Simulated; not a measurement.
# Effective band structure of Ce3NO2 (O on 67 % of the N sites, one arrangement)

Aim: the bands of Ce3NO2 (O on 67 % of the N sites, one arrangement) unfolded onto the small cell's zone, to see what the second element does to them. Spin–orbit coupling is left out of the bands unless a step names it.

Main program and level: unnamed code; DFT, PBEsol+U, plane-wave PAW, default files, scalar-relativistic.

The structure was built from a prototype and need not be the compound's stable phase.

In doubt: a part-filled 4f shell, where there is one, can sit in one of many states, so energies may not be the lowest and differences between runs may mislead; derivatives with an open 4f shell can jump between states, which bears on forces and vibrations.

### 1. The starting structure

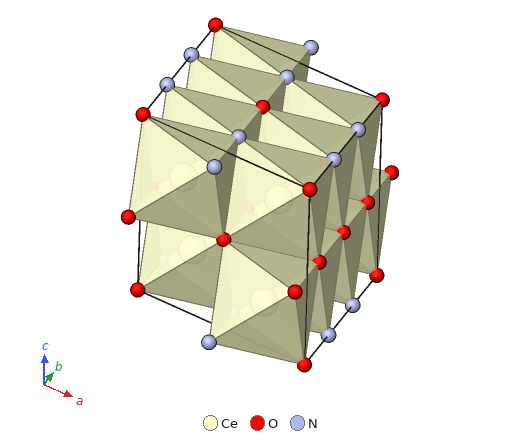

Start, viewed slightly off an axis; cerium light yellow, oxygen red, nitrogen light blue. This picture shows the conventional cell, with its axes. Some periodic images of atoms are drawn too.

### 2. Relaxing the atoms

Atoms near a foreign or missing neighbour move off the ideal sites, so they are relaxed first.

Input file input.yaml:

```yaml
crystal:
  lattice:
    - [2.4915259014, -2.4915259014, -4.9830518028]
    - [2.4915259014, 4.9830518028, 2.4915259014]
    - [2.4915259014, -2.4915259014, 4.9830518028]
  atoms:
    - { symbol: Ce, position: [0.6666666667, 0.3333333333, 0.0], spin: 1.0 }
    - { symbol: Ce, position: [0.5, 0.0, 0.5], spin: 1.0 }
    - { symbol: Ce, position: [0.8333333333, 0.6666666667, 0.5], spin: 1.0 }
    - { symbol: Ce, position: [0.0, 0.0, 0.0], spin: 1.0 }
    - { symbol: Ce, position: [0.3333333333, 0.6666666667, 0.0], spin: 1.0 }
    - { symbol: Ce, position: [0.1666666667, 0.3333333333, 0.5], spin: 1.0 }
    - { symbol: O, position: [0.75, 0.0, 0.25] }
    - { symbol: O, position: [0.5833333333, 0.6666666667, 0.75] }
    - { symbol: "N", position: [0.9166666667, 0.3333333333, 0.75] }
    - { symbol: O, position: [0.0833333333, 0.6666666667, 0.25] }
    - { symbol: O, position: [0.4166666667, 0.3333333333, 0.25] }
    - { symbol: "N", position: [0.25, 0.0, 0.75] }
magnetization:
  spin_polarized: true
kpoints:
  mp_grid: { grid: [6, 6, 6] }
scf:
  occupations: { method: fermi_dirac, width: 0.05 }
  n_extra_bands: 14
hamiltonian:
  xc: pbesol
  pseudopotentials: { kind: paw }
  hubbard: [{ species: Ce, l: f, u_eff: 5 }]
output:
  forces: true
relax:
  f_tol: 0.04
  max_steps: 40
```

Launch:

```
dft run input.yaml --threads 8 --pin off --max-ram 12288MiB --backend cpu --events-out ev --progress --plain --runs-dir out
```

Numbers of over 12 decimals in the logs are rounded to 6 here.

The program printed:

```text
Warning: the band count 67 (scf.n_extra_bands) hosts the net moment |M| = 6.0000 μB (N_el = 106) but caps the reachable moment at 2·n_bands − N_el = 28.0000 μB, below the 68 bands that the automatic rule leaves for it — a moment growing past the seed, or the majority channel's smearing tail, pins there with fewer empty majority states than that count leaves; raise or omit scf.n_extra_bands unless the cap is intended
Ce: projections on atomic orbitals take those of the free atom [Kr 4d10] 4f1 5s2 5p6 5d1 6s2, of charge +0.00 (hamiltonian.pseudopotentials.projection_atoms); the dataset's partial waves leave at most 1.4e-5 of an orbital's norm unspanned inside its sphere
O: projections on atomic orbitals take those of the free atom [He] 2s2 2p4, of charge +0.00 (hamiltonian.pseudopotentials.projection_atoms); the dataset's partial waves leave at most 1.9e-8 of an orbital's norm unspanned inside its sphere
N: projections on atomic orbitals take those of the free atom [He] 2s2 2p3, of charge +0.00 (hamiltonian.pseudopotentials.projection_atoms); the dataset's partial waves leave at most 9.3e-9 of an orbital's norm unspanned inside its sphere
scf.n_extra_bands = 14 over 53 filled bands (N_el = 106.0): the run solves 67 bands
Engine: dft, aarch64-unknown-linux-gnu
Pseudopotentials: kind: paw
Pseudopotential: Ce, paw, valence charge 12, recommended cutoff 420 eV (normal), Ce.paw
Pseudopotential: O, paw, valence charge 6, recommended cutoff 420 eV (normal), O.paw
Pseudopotential: N, paw, valence charge 5, recommended cutoff 420 eV (normal), N.paw
Functional definition: PBEsol
  exchange = pbesol_x
  correlation = pbesol_c
Crystal: 12 atoms, lattice volume = 185.600 Å³
Basis set: ecut = 420 eV, 3647 PW (Γ), exchange–correlation on 90×90×90 points (8 copies of the dense FFT grid, shifted against one another)
Bands: 67, of which v1, the nominal top of the filled ones, is band 53 counted from 1 (52 counted from 0)
Symmetry: 4 space group operations
Space group: C2/m (ITA 12), of the structure as read, at distance tolerance 5.7e-5 Å
Magnetic group: BNS 12.58 (UNI 65), of the structure as read, at distance tolerance 5.7e-5 Å
k-points: 68 of 216
Non-local potential: Ce, projectors of the file, l = 0: 3, l = 1: 2, l = 2: 2, l = 3: 3
Non-local potential: O, projectors of the file, l = 0: 2, l = 1: 2, l = 2: 1
Non-local potential: N, projectors of the file, l = 0: 2, l = 1: 2, l = 2: 1
PAW form: soft (Blöchl's): semilocal exchange-correlation on the pseudo side does not see the compensation charge
PAW frozen core: Ce, regenerated for the run's functional, and the local potential with it (the file was generated under x = pbe(κ = 0.804, μ = 0.219515), c = pbe(β = 0.066725))
PAW frozen core: O, regenerated for the run's functional, and the local potential with it (the file was generated under x = pbe(κ = 0.804, μ = 0.219515), c = pbe(β = 0.066725))
PAW frozen core: N, regenerated for the run's functional, and the local potential with it (the file was generated under x = pbe(κ = 0.804, μ = 0.219515), c = pbe(β = 0.066725))
PAW one-centre angular grid: Ce, 590 points (default); XC on 64 Gauss nodes
PAW one-centre angular grid: O, 110 points (default); XC on 64 Gauss nodes
PAW one-centre angular grid: N, 110 points (default); XC on 64 Gauss nodes
Initial density: superposition of atomic densities (chi_scale 0.1, normalization cell, long waves kept (reshape's long-wave potential 0.03 eV rms))
Starting moments: Σ|m| = 6 μB on 6 of 12 sites
Initial wavefunctions: pseudopotential atomic-orbital guess
Functional: x = pbesol(κ = 0.804, μ = 0.123457), c = pbesol(β = 0.046)
SCF iter   1: F=—  HF=-41942.124909 eV  |F-HF|=—  |Δ(HF+E_count)|=         —  Δρ=1.30e-1 (↑1.30e-1 ↓1.26e-1)  dr2=7.94e1  dr2_m=1.14e0  M=0.990 μB ∫|m|=1.272 μB  β_m=0.30  ethr=3.10e-3  ⟨swp⟩=7.6  Hψ=45307  notcnv=0  defer=3
preconditioner: auto → Kerker (q_TF=auto, 2.485 Å⁻¹)  [metal: Δε(μ)=0.001 eV  Ē_g=14.010 eV  σ=0.050 eV  W_gap=0.00  n_scr=44 (ndim 8)  ℏωp=26.4 eV  f_vac=0.002  D(μ)=4.95/eV (n_scr^D=38)]
spin=Collinear: Kerker preconditioning applied to the charge; magnetization (m = ρ↑ − ρ↓) channel mixes plain (no charge-response kernel on spin).
SCF iter   2: F=—  HF=-41925.221428 eV  |F-HF|=—  |Δ(HF+E_count)|=    1.69e1  Δρ=8.59e-2 (↑8.58e-2 ↓8.59e-2)  dr2=3.25e1  dr2_m=5.56e-1  M=0.926 μB ∫|m|=1.200 μB  β_m=0.30  ethr=3.10e-3  ⟨swp⟩=8.9  Hψ=27151  notcnv=0  defer=679
SCF iter   3: F=—  HF=-41918.744256 eV  |F-HF|=—  |Δ(HF+E_count)|=    6.48e0  Δρ=1.11e-1 (↑1.11e-1 ↓2.85e-2)  dr2=2.58e1  dr2_m=5.04e0  M=5.797 μB ∫|m|=6.236 μB  β_m=1.00  ethr=3.10e-3  ⟨swp⟩=14.0  Hψ=65795  notcnv=1  defer=1079
SCF iter   4: F=—  HF=-41915.062932 eV  |F-HF|=—  |Δ(HF+E_count)|=    3.68e0  Δρ=3.80e-2 (↑3.80e-2 ↓2.60e-2)  dr2=1.59e0  dr2_m=1.18e0  M=2.604 μB ∫|m|=3.050 μB  β_m=0.30  ethr=3.10e-3  ⟨swp⟩=11.6  Hψ=45396  notcnv=1  defer=375
SCF iter   5: F=—  HF=-41915.911799 eV  |F-HF|=—  |Δ(HF+E_count)|=   8.49e-1  Δρ=3.17e-2 (↑3.17e-2 ↓1.44e-2)  dr2=3.76e0  dr2_m=4.26e-1  M=2.844 μB ∫|m|=3.254 μB  β_m=0.30  ethr=1.50e-3  ⟨swp⟩=10.1  Hψ=45596  notcnv=0  defer=324
SCF iter   6: F=—  HF=-41916.151902 eV  |F-HF|=—  |Δ(HF+E_count)|=   2.40e-1  Δρ=2.06e-2 (↑2.06e-2 ↓1.06e-2)  dr2=1.45e0  dr2_m=1.73e-1  M=3.045 μB ∫|m|=3.400 μB  β_m=0.30  ethr=1.50e-3  ⟨swp⟩=8.8  Hψ=31338  notcnv=1  defer=429
SCF iter   7: F=—  HF=-41916.706009 eV  |F-HF|=—  |Δ(HF+E_count)|=   5.54e-1  Δρ=4.55e-2 (↑4.55e-2 ↓6.85e-3)  dr2=6.19e0  dr2_m=7.47e-1  M=3.345 μB ∫|m|=3.684 μB  β_m=0.30  ethr=1.37e-3  ⟨swp⟩=11.3  Hψ=44582  notcnv=1  defer=381
SCF iter   8: F=—  HF=-41917.333202 eV  |F-HF|=—  |Δ(HF+E_count)|=   6.27e-1  Δρ=4.55e-2 (↑4.55e-2 ↓9.62e-3)  dr2=4.62e0  dr2_m=9.55e-1  M=4.302 μB ∫|m|=4.622 μB  β_m=0.30  ethr=1.37e-3  ⟨swp⟩=9.7  Hψ=26393  notcnv=1  defer=349
SCF iter   9: F=—  HF=-41918.329167 eV  |F-HF|=—  |Δ(HF+E_count)|=   9.96e-1  Δρ=3.59e-2 (↑3.59e-2 ↓1.09e-2)  dr2=1.28e0  dr2_m=8.68e-1  M=5.051 μB ∫|m|=5.369 μB  β_m=1.00  ethr=1.37e-3  ⟨swp⟩=15.2  Hψ=58197  notcnv=0  defer=387
SCF iter  10: F=—  HF=-41919.703107 eV  |F-HF|=—  |Δ(HF+E_count)|=    1.37e0  Δρ=2.52e-2 (↑2.52e-2 ↓8.62e-3)  dr2=1.60e0  dr2_m=1.89e-1  M=5.583 μB ∫|m|=5.975 μB  β_m=1.00  ethr=1.21e-3  ⟨swp⟩=8.6  Hψ=21070  notcnv=0  defer=305
SCF iter  11: F=—  HF=-41920.939483 eV  |F-HF|=—  |Δ(HF+E_count)|=    1.24e0  Δρ=2.26e-2 (↑2.26e-2 ↓1.16e-2)  dr2=1.74e0  dr2_m=1.05e-1  M=5.787 μB ∫|m|=6.221 μB  β_m=1.00  ethr=1.21e-3  ⟨swp⟩=8.8  Hψ=19155  notcnv=0  defer=719
[...]
SCF iter   1: F=—  HF=-41922.028958 eV  |F-HF|=—  |Δ(HF+E_count)|=         —  Δρ=7.04e-4 (↑6.72e-4 ↓7.04e-4)  dr2=1.30e-4  dr2_m=7.74e-4  M=-1.952 μB ∫|m|=6.271 μB  β_m=0.30  ethr=2.05e-7  ⟨swp⟩=6.1  Hψ=83043  notcnv=0  defer=22
spin=Collinear: Kerker preconditioning applied to the charge; magnetization (m = ρ↑ − ρ↓) channel mixes plain (no charge-response kernel on spin).
SCF iter   2: F=—  HF=-41922.030259 eV  |F-HF|=—  |Δ(HF+E_count)|=   1.30e-3  Δρ=5.25e-4 (↑5.10e-4 ↓5.25e-4)  dr2=6.47e-5  dr2_m=4.41e-4  M=-1.951 μB ∫|m|=6.276 μB  β_m=0.65  ethr=1.22e-7  ⟨swp⟩=3.0  Hψ=16830  notcnv=0  defer=10
SCF iter   3: F=—  HF=-41922.032030 eV  |F-HF|=—  |Δ(HF+E_count)|=   1.77e-3  Δρ=8.17e-5 (↑5.60e-5 ↓8.17e-5)  dr2=8.82e-6  dr2_m=6.43e-6  M=-1.947 μB ∫|m|=6.293 μB  β_m=0.82  ethr=6.11e-8  ⟨swp⟩=4.0  Hψ=20099  notcnv=0  defer=10
SCF iter   4: F=—  HF=-41922.032091 eV  |F-HF|=—  |Δ(HF+E_count)|=   6.09e-5  Δρ=5.40e-5 (↑3.38e-5 ↓5.40e-5)  dr2=7.13e-6  dr2_m=1.33e-6  M=-1.948 μB ∫|m|=6.296 μB  β_m=0.91  ethr=8.32e-9  ⟨swp⟩=4.4  Hψ=18920  notcnv=0  defer=10
SCF iter   5: F=—  HF=-41922.032126 eV  |F-HF|=—  |Δ(HF+E_count)|=   3.51e-5  Δρ=4.44e-5 (↑4.15e-5 ↓4.44e-5)  dr2=8.22e-6  dr2_m=6.93e-7  M=-1.948 μB ∫|m|=6.297 μB  β_m=0.96  ethr=6.73e-9  ⟨swp⟩=4.4  Hψ=19349  notcnv=0  defer=10
WARN: a single-point calculation of the run's input, under the relaxation's own `scf.mixing.negative_modes` where the relaxation goes by `scf.lower_state_search: light` itself or types `scf.max_iter`, was made at the relaxed geometry, from the atoms, with one SCF from other starting moments behind it, in 93 SCF iterations in all. It converged 60.6 meV below the relaxation's final energy, with moments (0.91, -0.91, -0.92, 0.91, 0.92, -0.91, 0.00, 0.00, 0.00, 0.00, 0.00, 0.00 Bohr magnetons, atom by atom), and the relaxation continues in that state, with 2 of the 4 symmetry operations imposed so far. [rest of the remark cut]
WARN: this relaxation goes on in a lower state, found at its end (end_state_compared): <dir> holds labels of the higher one, and is kept as <dir>
Initial density: read from a saved state, or passed on in memory by an earlier SCF of this step, an earlier step, the calling program or the single point that the run made first
Starting moments: Σ|m| = 5.48 μB on 6 of 12 sites; this step starts from the density that it was given
iter 1 solved again at ethr=2.41e-8 eV; its pass at ethr=3.10e-3 eV (dr2=2.56e-5 eV) is discarded
SCF iter   1: F=—  HF=-41922.038923 eV  |F-HF|=—  |Δ(HF+E_count)|=         —  Δρ=1.79e-6 (↑1.73e-6 ↓1.79e-6)  dr2=9.66e-9  dr2_m=1.64e-9  M=0.000 μB ∫|m|=6.283 μB  β_m=0.30  ethr=2.41e-8  ⟨swp⟩=6.2  Hψ=86052  notcnv=0
preconditioner: auto → Kerker (q_TF=auto, 2.485 Å⁻¹)  [metal: Δε(μ)=0.017 eV  Ē_g=12.868 eV  σ=0.050 eV  W_gap=0.09  n_scr=44 (ndim 8)  ℏωp=26.4 eV  f_vac=0.004  D(μ)=3.50/eV (n_scr^D=16)]
spin=Collinear: Kerker preconditioning applied to the charge; magnetization (m = ρ↑ − ρ↓) channel mixes plain (no charge-response kernel on spin).
SCF iter   2: F=-41922.038923 eV  HF=-41922.038923 eV  |F-HF|=6.80e-8  |Δ(HF+E_count)|=   4.79e-8  Δρ=1.61e-6 (↑1.52e-6 ↓1.61e-6)  dr2=6.79e-9  dr2_m=1.48e-9  M=0.000 μB ∫|m|=6.283 μB  ethr=9.11e-12  ⟨swp⟩=7.1  Hψ=40010  notcnv=0
SCF 4 converged in 2 iterations: F = -41922.038923 eV  dr2 = 6.79e-9
relax step   5: F+E_penalty+E_count = -41922.03892325 eV  Δ(F+E_penalty+E_count) = -6.056e-2 eV  max|allowed force component| = 1.117e-2 eV/Å  Δτ_max = 0.0000 Å  (2 SCF iters, accepted)
NSCF: frozen V_eff on 68 k-points
the band table was solved once a step of the walk had ended and its energy, with any forces and stress, was formed, with the checks that follow a solve (44565 applications of the Hamiltonian). They found nothing against the state; the energy, forces and stress were not computed again (output.eigenvalues in the input reference)
SCF converged after 2 iterations
Magnetization: 0.0000 μB (53.0000 up, 53.0000 down)
Absolute magnetization: 6.1875 μB (∫|ρ↑−ρ↓|, with the PAW one-centre terms)
Spin contamination: 3.0377 ħ² per cell (⟨S²⟩ above its minimum at these occupations)
Per-site moments (μB) at R_I (Å): [(0.913468, 1.017958), (-0.913465, 1.017958), (-0.915594, 1.020590), (0.913468, 1.017958), (0.915597, 1.020590), (-0.913465, 1.017958), (4.765026333366666e-8, 1.017958), (2.65206135955841e-7, 1.027370), (-2.983392646657814e-7, 1.020466), (-1.3749860204169005e-7, 1.025208), (4.7650263472629854e-8, 1.017958), (-2.983392648135702e-7, 1.020466)]
Free energy (F): -41922.038923 eV
Harris-Foulkes:  -41922.038923 eV  (|F-HF|=6.80e-8)
Internal energy: -41922.009701 eV  (E = F + TS)
E sigma→0 (E₀):  -41922.024312 eV
Entropy (-TS):   -0.029222 eV (-2.435 meV/atom)
Fermi energy:    16.574276 eV
--- Per-component energies (eV) ---
  E_band       = 338.023969
  E_kinetic    = 3209.413296
  E_local      = -2998.234915  (includes V_loc(G=0)·N_el)
  E_nonlocal   = 58.179570
  E_hartree    = 1042.013435
  E_xc         = -1754.378662
  E_vxc        = -2026.975708  (∫ρ·V_xc dr)
  E_hubbard    = 2.793488  (on-site DFT+U / exact-exchange correction)
  E_vhub       = -11.303994  (the Hubbard potential's part of the band-sum identity)
  E_paw        = -33192.478840  (= ΣΔE_a)
  E_vpaw       = 22.906665  (= ΣTr[D̂ρ^β])
  E_aug_tail   = 0.009816  (compensation charges beyond the density's cutoff)
  E_ewald      = -8290.882012
  E_core_change = 1.555123  (= ΣΔE_core)
  E_smearing   = -0.029222  (= −TS)
  E_closure    = 0.000000  (closes the sum)
  Σ components = -41922.038923   (vs F -41922.038923, Δ=0.00e0)
--- Forces (eV/Å), atoms counted from 1 ---
  atom   1  Ce     0.01116234    -0.00279076     0.00807835
  atom   2  Ce    -0.01116621     0.00280324    -0.00808721
  atom   3  Ce     0.00457688    -0.00457688    -0.00198881
  atom   4  Ce     0.00279076    -0.01116234     0.00807835
  atom   5  Ce    -0.00456826     0.00456826     0.00201748
  atom   6  Ce    -0.00280324     0.01116621    -0.00808721
  atom   7  O      0.00825618     0.00820492    -0.00004138
  atom   8  O     -0.00004139     0.00004139     0.00000521
  atom   9  N      0.00083452     0.00086181     0.00005865
  atom  10  O      0.00002778    -0.00002778    -0.00005171
  atom  11  O     -0.00820492    -0.00825618    -0.00004138
  atom  12  N     -0.00086181    -0.00083452     0.00005865
  max |Σ_I F_I| component: 2.59e-6 eV/Å
--- Band table (eV; the first three rows and the last of 136) ---
  k-point 0 ↑: bands = [... 49 lower, 14.7509, 14.7886, 17.2966, 17.3206, 17.5735, 17.5763, 17.5795, 17.7530, ... 10 higher]
  k-point 1 ↑: bands = [... 49 lower, 14.7510, 14.7873, 17.3134, 17.4304, 17.5332, 17.5427, 17.6292, 17.7251, ... 10 higher]
  k-point 2 ↑: bands = [... 49 lower, 14.7510, 14.7863, 17.2421, 17.3745, 17.4602, 17.7950, 17.8396, 17.9385, ... 10 higher]
  k-point 67 ↓: bands = [... 49 lower, 14.5750, 14.6584, 15.8615, 15.9553, 16.8115, 17.3955, 17.4376, 17.4666, ... 10 higher]
Occupation matrices written to <dir>
--- Relaxed structure (5 steps of the walk, 4 accepted, 0 SCFs on fresh bases) ---
  F+E_penalty+E_count = -41922.03892325 eV   max|allowed force component| = 1.117e-2 eV/Å
  atoms:
    - { symbol: Ce, position: [0.665339, 0.331014, -0.00373759], spin: 0.91 }
    - { symbol: Ce, position: [0.501328, 0.00231938, 0.503738], spin: -0.91 }
    - { symbol: Ce, position: [0.836342, 0.666667, 0.501758], spin: -0.92 }
    - { symbol: Ce, position: [0.000991759, 0.00231938, -0.00373759], spin: 0.91 }
    - { symbol: Ce, position: [0.330325, 0.666667, -0.00175808], spin: 0.92 }
    - { symbol: Ce, position: [0.165675, 0.331014, 0.503738], spin: -0.91 }
    - { symbol: O, position: [0.753380, 0.00675938, 0.25], spin: 0.0 }
    - { symbol: O, position: [0.583333, 0.666667, 0.75], spin: 0.0 }
    - { symbol: N, position: [0.917404, 0.334807, 0.75], spin: 0.0 }
    - { symbol: O, position: [0.083333, 0.666667, 0.25], spin: 0.0 }
    - { symbol: O, position: [0.413287, 0.326574, 0.25], spin: 0.0 }
    - { symbol: N, position: [0.249263, -0.001474, 0.75], spin: 0.0 }
```

Wall time 19 min (8 threads of Arm Neoverse N1, shared host); peak memory 3.1 GiB; 2.4 h of CPU time.

Step by step:

```
step  energy less that of the first step (eV)  largest force component (eV/Å)
   1                                   0.0000                          0.3106
   2                                   0.1311                          0.7983
   3                                  -0.0387                          0.0598
   4                                  -0.0400                          0.0098
   5                                  -0.1005                          0.0112
```

Relaxation step 2 was tried and not accepted.

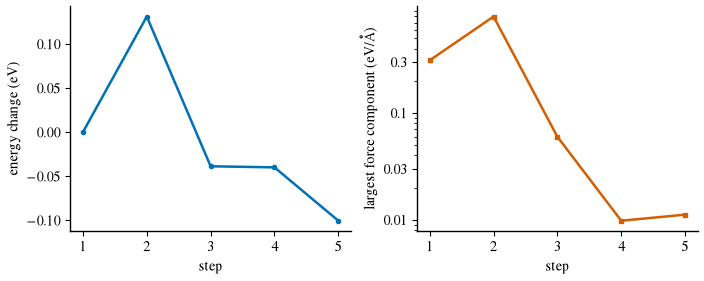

Energy and largest force along the relaxation.

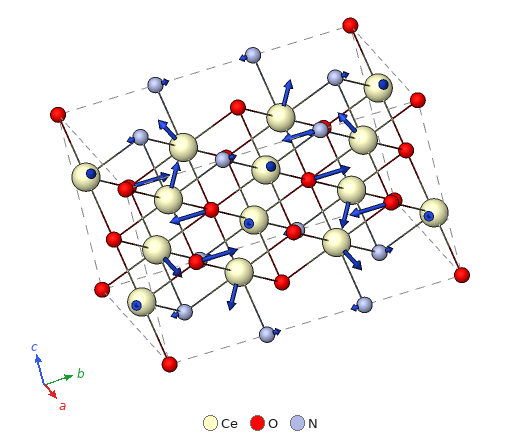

Displacements in the relaxation, exaggerated; the longest in the cell stands for 0.04 Å. Some periodic images of atoms are drawn too.

The atoms that moved most (Å):

```
atom      dx      dy      dz  length
  O7   0.025   0.025   0.000   0.036
 O11  -0.025  -0.025   0.000   0.036
 Ce2   0.018  -0.001   0.018   0.026
 Ce4  -0.001   0.018  -0.018   0.026
 Ce6   0.001  -0.018   0.018   0.026
 Ce1  -0.018   0.001  -0.018   0.026
 Ce3   0.012  -0.012  -0.006   0.018
 Ce5  -0.012   0.012   0.006   0.018
```

Final coordinates:

```cif
data_structure
_symmetry_space_group_name_H-M 'P 1'
_symmetry_Int_Tables_number 1
_cell_length_a 6.1030
_cell_length_b 6.1030
_cell_length_c 6.1030
_cell_angle_alpha 80.406
_cell_angle_beta 109.471
_cell_angle_gamma 120.000
_cell_volume 185.60
loop_
_atom_site_label
_atom_site_type_symbol
_atom_site_fract_x
_atom_site_fract_y
_atom_site_fract_z
_atom_site_occupancy
Ce1 Ce 0.66534 0.33101 0.99626 1
Ce2 Ce 0.50133 0.00232 0.50374 1
Ce3 Ce 0.83634 0.66667 0.50176 1
Ce4 Ce 0.00099 0.00232 0.99626 1
Ce5 Ce 0.33032 0.66667 0.99824 1
Ce6 Ce 0.16567 0.33101 0.50374 1
O7 O 0.75338 0.00676 0.25000 1
O8 O 0.58333 0.66667 0.75000 1
N9 N 0.91740 0.33481 0.75000 1
O10 O 0.08333 0.66667 0.25000 1
O11 O 0.41329 0.32657 0.25000 1
N12 N 0.24926 0.99853 0.75000 1
```

Numbers from this step:

| Item | Value |
| --- | --- |
| free energy | -41922.0389 eV |
| energy at zero smearing | -41922.0243 eV |
| smearing term TS | 0.02922 eV |
| Fermi energy | 16.57 eV |
| absolute magnetization | 6.187 μB |
| symmetry operations | 2 |

The relaxation ends 8.4 meV an atom lower, with a largest force component of 0.011 eV/Å.

[end of part 1 of 3]

[Logs are printed without paths, hosts, clocks, repeated set-up lines and the standing remarks that a program may print on its own settings, such as how far it seeks lower states.]

[Hosts, paths, dates, database ids (printed as entryN), source tags and the programs' standing remarks are cut or masked in the printed files.]

[Maps of the electrostatic potential energy from the program leave out the sawtooth potential of an applied field or a dipole correction, so their vacuum need not be flat; work functions include it.]
